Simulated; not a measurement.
**Ionisation potential and electron affinity of ZrS2/ZrSe2 (heterobilayer)**

Aim: where the band edges of ZrS2/ZrSe2 (heterobilayer) lie below the vacuum, level by level.

Method: density functionals and G0W0, plane waves, PAW, Coulomb interaction cut off across the vacuum.

## 1. Starting point

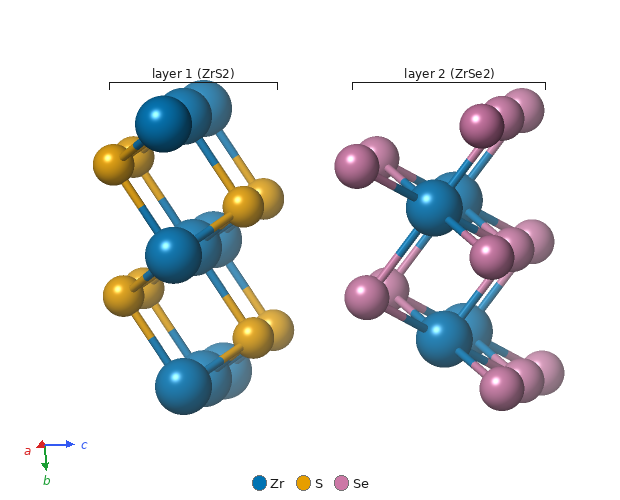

The starting structure, seen from the side, with the c axis across the page (zirconium blue, sulfur orange, selenium pink). 2×2×1 cells are drawn. Bonds to atoms that aren't drawn are left out. Some periodic images of atoms are drawn too.

The cell holds 6 atoms: 2 Zr, 2 S and 2 Se. Cell: a = 3.701 Å, b = 3.701 Å, c = 41.300 Å, α = 90.0°, β = 90.0°, γ = 120.0°. Regions: layer 1 (ZrS2), 3 atoms (1 Zr and 2 S); layer 2 (ZrSe2), 3 atoms (1 Zr and 2 Se). Vacuum lies along c.

The structure was relaxed with PBE-D3(BJ). The runs that relaxed it are not among those shown. The Coulomb interaction is cut off across the vacuum.

## 2. PBE, 6×6×1 mesh

The cheap functional maps the bands first; the places of the edges decide which points the dearer methods must see.

This step: DFT, PBE, plane waves, PAW; PAW set soft_1.

input.yaml reads:

```yaml
crystal:
  lattice:
    - [3.7013494777, 0.0, 0.0]
    - [-1.8506747389, 3.205462676, 0.0]
    - [0.0, 0.0, 41.3]
  atoms:
    - { symbol: Zr, position: [0.0, 0.0, 0.4252441365] }
    - { symbol: S, position: [0.3333333333, 0.6666666667, 0.4598859232] }
    - { symbol: S, position: [0.6666666667, 0.3333333333, 0.3905660921] }
    - { symbol: Zr, position: [0.3333333333, 0.6666666667, 0.570327652] }
    - { symbol: Se, position: [0.0, 0.0, 0.6094339079] }
    - { symbol: Se, position: [0.6666666667, 0.3333333333, 0.5313117805] }
  periodic: [true, true, false]
kpoints:
  mp_grid: { grid: [6, 6, 1] }
  band_path:
    path:
      - [0, 0, 0]
      - [0.5, 0, 0]
      - [0.3333333333333, 0.3333333333333, 0]
      - [0, 0, 0]
    npoints: 10
hamiltonian:
  xc: pbe
  pseudopotentials: { kind: paw, paw: { folder: soft_1 } }
scf:
  occupations: { method: fermi_dirac, width: 0.02 }
  n_extra_bands: 6
output:
  eigenvalues: true
  write_density: true
  write_potential: true
  elf: true
  volumetric_format: npy
```

On the command line:

```bash
> dft run input.yaml --threads 8 --pin off --max-ram 17510MiB --backend cpu --events-out ev --progress --plain --runs-dir out
```

Numbers of over 12 decimals in the logs are rounded to 6 here.

The log of the run:

```text
scf.n_extra_bands = 6 over 34 filled bands (N_el = 68.0): the run solves 40 bands
Engine: dft, aarch64-unknown-linux-gnu
Pseudopotentials: kind: paw
Pseudopotential: Zr, paw, valence charge 12, recommended cutoff 420 eV (normal), soft_1/Zr.paw
Pseudopotential: S, paw, valence charge 6, recommended cutoff 420 eV (normal), soft_1/S.paw
Pseudopotential: Se, paw, valence charge 16, recommended cutoff 420 eV (normal), soft_1/Se.paw
Functional definition: PBE
  parameter kappa = 0.804
  parameter beta = 0.066725
  exchange = pbe_x(kappa = kappa, mu = beta*pi^2/3)
  correlation = pbe_c(beta = beta)
Crystal: 6 atoms, lattice volume = 490.005 Å³
Basis set: ecut = 420 eV, 9631 PW (Γ)
Bands: 40, of which v1, the nominal top of the filled ones, is band 34 counted from 1 (33 counted from 0)
Symmetry: 6 space group operations
Space group: P3m1 (ITA 156), of the structure as read, at distance tolerance 7.9e-5 Å
k-points: 7 of 36 (time reversal used)
Non-local potential: Zr, projectors of the file, l = 0: 3, l = 1: 2, l = 2: 2, l = 3: 1
Non-local potential: S, projectors of the file, l = 0: 2, l = 1: 2, l = 2: 1
Non-local potential: Se, projectors of the file, l = 0: 2, l = 1: 2, l = 2: 3, l = 3: 1
PAW form: soft (Blöchl's): semilocal exchange-correlation on the pseudo side does not see the compensation charge
PAW one-centre angular grid: Zr, 590 points (default); XC on 64 Gauss nodes
PAW one-centre angular grid: S, 110 points (default); XC on 64 Gauss nodes
PAW one-centre angular grid: Se, 590 points (default); XC on 64 Gauss nodes
Initial wavefunctions: pseudopotential atomic-orbital guess
Functional: x = pbe(κ = 0.804, μ = 0.219515), c = pbe(β = 0.066725)
SCF iter   1: F=—  HF=-21119.936137 eV  |F-HF|=—  |Δ(HF+E_count)|=         —  Δρ=2.41e-2  dr2=4.51e0  ethr=3.10e-3  ⟨swp⟩=12.1  Hψ=1622  notcnv=0
preconditioner: auto → Resta (q_TF=auto, 1.963 Å⁻¹)  ε∞=2.5  [insulator: Δε(μ)=0.728 eV  Ē_g=7.723 eV  σ=0.020 eV  W_gap=1.00  n_scr=30 (ndim 8)  ℏωp=9.5 eV  f_vac=0.691  D(μ)=0.00/eV (n_scr^D=0)  ε∞_Penn≈2.5  vacuum switching on, ρ_ref=4.3e-3 e/Å³]
SCF iter   2: F=—  HF=-21118.748250 eV  |F-HF|=—  |Δ(HF+E_count)|=    1.19e0  Δρ=9.76e-3  dr2=6.87e-1  ethr=3.10e-3  ⟨swp⟩=4.1  Hψ=583  notcnv=0  defer=10
preconditioner: auto → LDOS  [insulator: Δε(μ)=0.164 eV  Ē_g=6.981 eV  σ=0.020 eV  W_gap=0.96  n_scr=30 (ndim 8)  ℏωp=9.5 eV  f_vac=0.691  D(μ)=0.31/eV (n_scr^D=4)  ε∞_Penn≈2.8  β→1.0]
SCF iter   3: F=—  HF=-21118.810931 eV  |F-HF|=—  |Δ(HF+E_count)|=   6.27e-2  Δρ=6.20e-3  dr2=8.23e-1  ethr=1.01e-3  ⟨swp⟩=5.3  Hψ=752  notcnv=0  defer=10
SCF iter   4: F=—  HF=-21118.656748 eV  |F-HF|=—  |Δ(HF+E_count)|=   1.54e-1  Δρ=1.93e-3  dr2=4.51e-2  ethr=1.01e-3  ⟨swp⟩=3.9  Hψ=520  notcnv=0  defer=9
SCF iter   5: F=—  HF=-21118.652474 eV  |F-HF|=—  |Δ(HF+E_count)|=   4.27e-3  Δρ=7.28e-4  dr2=1.10e-2  ethr=6.63e-5  ⟨swp⟩=4.1  Hψ=550  notcnv=0  defer=8
SCF iter   6: F=—  HF=-21118.651072 eV  |F-HF|=—  |Δ(HF+E_count)|=   1.40e-3  Δρ=1.74e-4  dr2=4.53e-4  ethr=1.62e-5  ⟨swp⟩=3.1  Hψ=513  notcnv=0  defer=8
SCF iter   7: F=—  HF=-21118.651086 eV  |F-HF|=—  |Δ(HF+E_count)|=   1.38e-5  Δρ=8.97e-5  dr2=1.19e-4  ethr=6.67e-7  ⟨swp⟩=3.1  Hψ=493  notcnv=0  defer=8
SCF iter   8: F=—  HF=-21118.651113 eV  |F-HF|=—  |Δ(HF+E_count)|=   2.68e-5  Δρ=5.46e-5  dr2=1.52e-4  ethr=1.75e-7  ⟨swp⟩=3.1  Hψ=460  notcnv=0  defer=8
SCF iter   9: F=—  HF=-21118.651100 eV  |F-HF|=—  |Δ(HF+E_count)|=   1.32e-5  Δρ=1.63e-5  dr2=2.42e-5  ethr=1.75e-7  ⟨swp⟩=2.1  Hψ=350  notcnv=0  defer=8
SCF iter  10: F=—  HF=-21118.651261 eV  |F-HF|=—  |Δ(HF+E_count)|=   1.62e-4  Δρ=9.41e-6  dr2=6.93e-6  ethr=3.56e-8  ⟨swp⟩=2.3  Hψ=360  notcnv=0  defer=8
SCF iter  11: F=—  HF=-21118.651260 eV  |F-HF|=—  |Δ(HF+E_count)|=   8.15e-7  Δρ=5.24e-6  dr2=6.01e-7  ethr=1.02e-8  ⟨swp⟩=2.7  Hψ=377  notcnv=0  defer=8
SCF iter  12: F=-21118.651260 eV  HF=-21118.651260 eV  |F-HF|=3.02e-8  |Δ(HF+E_count)|=   6.36e-8  Δρ=2.24e-6  dr2=5.50e-8  ethr=1.47e-10  ⟨swp⟩=11.9  Hψ=1295  notcnv=0
SCF 1 converged in 12 iterations: F = -21118.651260 eV  dr2 = 5.50e-8
[...]
NSCF: frozen V_eff on 31 k-points
WARN: The output density's exchange-correlation potential varies sharply where the density is thin. Do not read a vacuum level from v_tot or v_xc, or from such a field of the output density. On a cell that repeats whose density bears no net charge and no dipole along the vacuum's axis use v_es (v_loc + v_h of the components); under efield.dipole_correction with no amplitude use v_es + v_field, which holds any externa [...]
SCF converged after 12 iterations
Free energy (F): -21118.651260 eV
Harris-Foulkes:  -21118.651260 eV  (|F-HF|=3.02e-8)
Internal energy: -21118.650995 eV  (E = F + TS)
E sigma→0 (E₀):  -21118.651128 eV
Entropy (-TS):   -0.000266 eV (-0.044 meV/atom)
Fermi energy:    -5.344090 eV
--- Per-component energies (eV) ---
  E_band       = -2008.600443
  E_kinetic    = 1064.897756
  E_local      = -243910.338946  (includes V_loc(G=0)·N_el)
  E_nonlocal   = -494.733134
  E_hartree    = 121314.045093
  E_xc         = -659.476025
  E_vxc        = -714.206060  (∫ρ·V_xc dr)
  E_paw        = -11403.571639  (= ΣΔE_a)
  E_vpaw       = -582.346748  (= ΣTr[D̂ρ^β])
  E_aug_tail   = -0.000797  (compensation charges beyond the density's cutoff)
  E_ewald      = 112970.526698
  E_smearing   = -0.000266  (= −TS)
  E_closure    = 0.000000  (closes the sum)
  Σ components = -21118.651260   (vs F -21118.651260, Δ=0.00e0)
--- Band table (eV; the first three rows and the last of 7) ---
  k-point 0: bands = [... 30 lower, -6.4963, -6.4104, -5.4361, -5.4361, -4.7768, -4.7768, -4.3790, -4.3790, ... 2 higher]
  k-point 1: bands = [... 30 lower, -7.0483, -6.8325, -6.2145, -6.1473, -4.7309, -4.4960, -4.0645, -3.5932, ... 2 higher]
  k-point 2: bands = [... 30 lower, -7.4439, -7.1619, -6.8004, -6.5335, -5.0613, -5.0088, -3.3517, -3.0390, ... 2 higher]
  k-point 6: bands = [... 30 lower, -7.9523, -7.7724, -7.7704, -7.4762, -4.1318, -3.4877, -3.3049, -3.2702, ... 2 higher]
```

Elapsed: 7 s, on 8 threads of Arm Neoverse V1, shared host; peak memory 1.4 GiB; 53 s of CPU time.

Reading the cycles: dr2 is the Hartree energy of the density residual (eV), the measure of convergence; HF is the Harris–Foulkes estimate of the energy, which meets the free energy F at convergence.

Numbers from this step:

* filled bands: 34
* gap: 0.1950 eV
* valence top at: Γ
* conduction bottom at: M
* least direct gap: 0.6593 eV
* cell height: 41.3 Å
* thickness between outer atoms: 9.039 Å
* ionisation potential (top face): 5.397 eV
* electron affinity (top face): 5.202 eV

The gap is indirect, with the least direct gap 0.46 eV higher.

Planar mean of the electrostatic potential energy against height above the sheet's middle:

```
height above the sheet's middle (Å)  planar mean of the electrostatic potential energy (eV)
                                -10                                                  0.0386
                                 -8                                                  0.0378
                                 -6                                                  -0.327
                                 -4                                                   -12.3
                                 -2                                                   -12.3
                                  0                                                   -1.12
                                  2                                                   -10.5
                                  4                                                   -9.58
                                  6                                                  -0.537
                                  8                                                 -0.0398
                                 10                                                 -0.0386
```

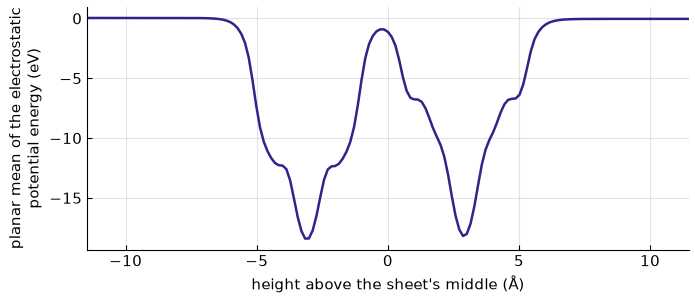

Planar mean of the electrostatic potential energy against height above the sheet's middle.

## 3. HSE06, 6×6×1 mesh

HSE06 mixes in a quarter of exact exchange at short range. Exchange couples all pairs of k points, which makes a full band path dear, so levels are read on the mesh and at chosen points.

This step: DFT, HSE06, plane waves, PAW; PAW set soft_1.

Edit input.yaml of step 2 so:

```diff
@@ -16,13 +16,9 @@
   band_path:
-    path:
-      - [0, 0, 0]
-      - [0.5, 0, 0]
-      - [0.3333333333333, 0.3333333333333, 0]
-      - [0, 0, 0]
-    npoints: 10
+    path: [[0.0, 0.0, 0.0], [0.5, 0.0, 0.0], [0.3333333333, 0.3333333333, 0.0]]
+    npoints: 1
 hamiltonian:
-  xc: pbe
+  xc: hse06
   pseudopotentials: { kind: paw, paw: { folder: soft_1 } }
 scf:
-  occupations: { method: fermi_dirac, width: 0.02 }
+  occupations: { method: fixed }
   n_extra_bands: 6
@@ -30,5 +26 @@
   eigenvalues: true
-  write_density: true
-  write_potential: true
-  elf: true
-  volumetric_format: npy
```

The log of the run:

```text
[...]
davidson cushion auto → on  (no smearing: the cushion is to keep the highest requested band from converging to the state above it; pin scf.eigensolver.cushion to override)
Crystal: 6 atoms, lattice volume = 490.005 Å³
Basis set: ecut = 420 eV, 9631 PW (Γ)
Bands: 40, of which v1, the nominal top of the filled ones, is band 34 counted from 1 (33 counted from 0)
[... 1 set-up line left out ...]
[...]
k-points: 7 of 36 (time reversal used)
[...]
iter 1 solved again at ethr=6.56e-3 eV; its pass at ethr=1.00e-1 eV (dr2=4.46e0 eV) is discarded
[...]
SCF iter  12: F=-21118.649802 eV  HF=-21118.649805 eV  |F-HF|=2.06e-6  |Δ(HF+E_count)|=   3.09e-6  Δρ=1.40e-5  dr2=2.68e-6  ethr=8.08e-9  ⟨swp⟩=4.3  Hψ=953  notcnv=0
SCF 1 stopped early in 12 iterations: F = -21118.649802 eV  dr2 = 2.68e-6
[...]
NSCF: frozen V_eff on 3 k-points
hybrid SCF converged: 2 outer / 13 inner (+12 warm-up), last move |dexx| = 2.20e-6 eV, tail = 1.33e-7 eV
Stability not checked: this state was not tested for a lower state beside it, because the functional holds exact exchange (a hybrid, or Hartree-Fock), whose exchange loop this test does not read (fock_operator; see scf.lower_state_search)
Free energy (F): -21127.934974 eV
Frozen-core exchange: fock
[...]
Internal energy: -21127.934974 eV  (E = F + TS)
E sigma→0 (E₀):  -21127.934974 eV
Fermi energy:    -5.950401 eV
[...]
--- Band table (eV; the first three rows and the last of 7) ---
  k-point 0: bands = [... 30 lower, -7.1656, -7.0148, -5.9504, -5.9504, -4.5317, -4.5317, -4.1445, -4.1445, ... 2 higher]
  k-point 1: bands = [... 30 lower, -7.7374, -7.5078, -6.8118, -6.6818, -4.5118, -4.2847, -3.7695, -3.3077, ... 2 higher]
  k-point 2: bands = [... 30 lower, -8.2229, -7.8950, -7.4706, -7.1740, -4.8971, -4.8449, -2.9480, -2.6167, ... 2 higher]
  k-point 6: bands = [... 30 lower, -8.8341, -8.5589, -8.5501, -8.2711, -3.8097, -3.1375, -2.9198, -2.8791, ... 2 higher]
  the weakly bound empty levels are not read free of the cell's end (exact_exchange)
```

Elapsed: 99 s, on 8 threads; peak memory 8.7 GiB.

Numbers from this step:

```
gap                             : 0.8264 eV
valence top at                  : Γ
conduction bottom at            : M
least direct gap                : 1.419 eV
cell height                     : 41.3 Å
thickness between outer atoms   : 9.039 Å
ionisation potential (top face) : 5.930 eV
electron affinity (top face)    : 5.104 eV
exact-exchange fraction         : 0.25
```

The gap stands +0.63 eV against PBE.

## 4. G0W0@PBE, 326 bands, 6×6×1 mesh

G0W0 replaces the xc potential by the self-energy, built once from these orbitals. Only a window of levels is corrected, while the sums run over the empty bands that the input names. This step takes PAW set soft_1 files.

This step: G0W0 on PBE, plane waves, PAW; PAW set soft_1.

Edit input.yaml of step 3 so:

```diff
@@ -15,7 +15,4 @@
   mp_grid: { grid: [6, 6, 1] }
-  band_path:
-    path: [[0.0, 0.0, 0.0], [0.5, 0.0, 0.0], [0.3333333333, 0.3333333333, 0.0]]
-    npoints: 1
 hamiltonian:
-  xc: hse06
+  xc: pbe
   pseudopotentials: { kind: paw, paw: { folder: soft_1 } }
@@ -23,4 +20,7 @@
   occupations: { method: fixed }
-  n_extra_bands: 6
-output:
-  eigenvalues: true
+gw:
+  n_empty_bands: 292
+  ecut_chi: 41
+  qp_bands: [v2, c2]
+  qp_kpoints: band_edges
+  screening: { model: contour_deformation }
```

The log of the run:

```text
[...]
Crystal: 6 atoms, lattice volume = 490.005 Å³
Basis set: ecut = 420 eV, 9631 PW (Γ)
Bands: 41, of which v1, the nominal top of the filled ones, is band 34 counted from 1 (33 counted from 0)
[... 1 set-up line left out ...]
[...]
k-points: 7 of 36 (time reversal used)
[...]
1    36     -4.4952   -10.3908    -4.3315   -15.4276  0.6991    -3.7517    -3.7899  root
[...]
3    33     -7.0781   -17.2251     2.4621   -14.5970  0.6888    -7.2458    -7.2440  root
     3    34     -6.5067   -17.4553     2.2170   -15.1220  0.7035    -6.6236    -6.6230  root
     3    35     -5.2403   -10.2336    -3.7768   -14.6337  0.7092    -4.5919    -4.6170  root
     3    36     -5.2042   -10.1163    -3.9594   -14.8054  0.7078    -4.4342    -4.4745  root
[key lines of the parts left out:]
SCF converged after 12 iterations
Free energy (F): -21118.651215 eV
Fermi energy:    -5.434620 eV
```

It took 2.1 min on 8 threads; peak memory 6.1 GiB.

Numbers from this step:

| Item | Value |
| --- | --- |
| bands summed | 326 |
| plane waves in the screening matrix | 253 |
| G0W0 gap on the mesh | 0.8020 eV |
| k of the valence top | 0, 0, 0 |
| k of the conduction bottom | 0, -0.5, 0 |
| starting gap on the mesh | 0.1943 eV |
| least direct G0W0 gap on the computed points | 1.509 eV |

The gap on the mesh goes from 0.19 eV to 0.80 eV, a correction of +0.61 eV. Between the two edge states, bare exchange in place of the xc potential would open the gap by 6.10 eV, and correlation takes back 5.49 eV.

## 5. G0W0@PBE, 756 bands, 6×6×1 mesh

Bands and screening cutoff are moved together, since each hides the error of the other.

Edit input.yaml of step 4 so:

```diff
@@ -20,5 +20,6 @@
   occupations: { method: fixed }
+  convergence: { dr2_threshold: 1.0e-10 }
 gw:
-  n_empty_bands: 292
-  ecut_chi: 41
+  n_empty_bands: 722
+  ecut_chi: 75.0
   qp_bands: [v2, c2]
```

The log of the run:

```text
[...]
Crystal: 6 atoms, lattice volume = 490.005 Å³
Basis set: ecut = 420 eV, 9631 PW (Γ)
Bands: 41, of which v1, the nominal top of the filled ones, is band 34 counted from 1 (33 counted from 0)
[... 1 set-up line left out ...]
[...]
k-points: 7 of 36 (time reversal used)
[...]
1    36     -4.4952   -10.3908    -4.5594   -15.4276  0.6940    -4.0028    -4.0178  root
[...]
3    33     -7.0781   -17.2251     2.2255   -14.5970  0.6822    -7.4921    -7.4807  root
     3    34     -6.5067   -17.4552     1.9516   -15.1220  0.6971    -6.8973    -6.8883  root
     3    35     -5.2403   -10.2336    -3.9904   -14.6337  0.7043    -4.8215    -4.8306  root
     3    36     -5.2042   -10.1163    -4.1702   -14.8055  0.7026    -4.6683    -4.6853  root
[key lines of the parts left out:]
SCF converged after 15 iterations
Free energy (F): -21118.651215 eV
Fermi energy:    -5.434580 eV
```

The job ended after 14 min (8 threads; peak memory 14 GiB).

Numbers from this step:

| Item | Value |
| --- | --- |
| bands summed | 756 |
| plane waves in the screening matrix | 761 |
| G0W0 gap on the mesh | 0.8935 eV |
| k of the valence top | 0, 0, 0 |
| k of the conduction bottom | 0, -0.5, 0 |
| starting gap on the mesh | 0.1943 eV |
| least direct G0W0 gap on the computed points | 1.590 eV |

Against the run with 6×6×1 mesh, 292 empty bands, screening to 41 eV, PAW set soft_1 files, the gap moves by +0.09 eV.

## 6. Edges on one scale

Energies in eV below the vacuum level of the top face. Times are wall times on 8 threads of Arm Neoverse V1, shared host, good to a factor of about two.

```
              level   mesh  ionisation potential  electron affinity  difference     time
                PBE  6×6×1                  5.40               5.20        0.19      7 s
              HSE06  6×6×1                  5.93               5.10        0.83     99 s
G0W0@PBE, 326 bands  6×6×1                  5.38               4.58        0.80  2.1 min
G0W0@PBE, 756 bands  6×6×1                  5.69               4.79        0.89   14 min
```

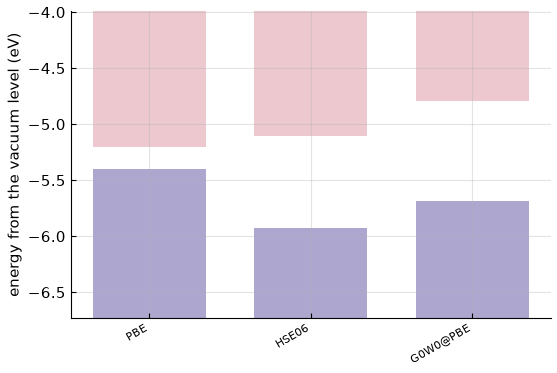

Valence (lower) and conduction (upper) bands against the vacuum level.

## 7. Summary of results

```yaml
pbe: IP 5.40 eV, EA 5.20 eV
hse06: IP 5.93 eV, EA 5.10 eV
g0w0_pbe_756_bands_short_of_the_band_limit: IP 5.69 eV, EA 4.79 eV
estimated_g0w0_limit: IP 5.92 eV, EA 4.96 eV
known_limits: not at the basis limit; coarse mesh for a sheet; no spin-orbit coupling
```

**Reading.** From 326 to 756 bands the ionisation potential grows by +0.31 eV while the gap changes by +0.09 eV. A line in one over the bands estimates limits of 5.92 eV and 4.96 eV. Against PBE, G0W0 at that limit moves the valence edge by −0.52 eV and the conduction edge by +0.25 eV. The sheet has a dipole: the vacuum levels of its two faces differ (by 0.08 eV in one of the runs), so the bottom face's values shift. Absolute G0W0 levels, the valence edge above all, usually converge more slowly with bands than the gap, and all values hold for this one mesh. The mesh in the plane is coarse for a sheet; gap and any exciton binding can still move on denser ones. The many-body steps are scalar-relativistic: spin-orbit coupling is not in them.

[Paths, hosts, dates, memory and timing lines, banners, echoed tables and standing remarks are left out of the program output.]

[Logs are printed without paths, hosts, clocks, repeated set-up lines and the standing remarks that a program may print on its own settings, such as how far it seeks lower states.]

[Runs of the session that timed out or met a known fault of the program may be left out.]

[Cells called generated may have been cut or substituted from an entry of the Crystallography Open Database or the Materials Project.]

[Hosts, paths, dates, database ids (printed as entryN), source tags and the programs' standing remarks are cut or masked in the printed files.]
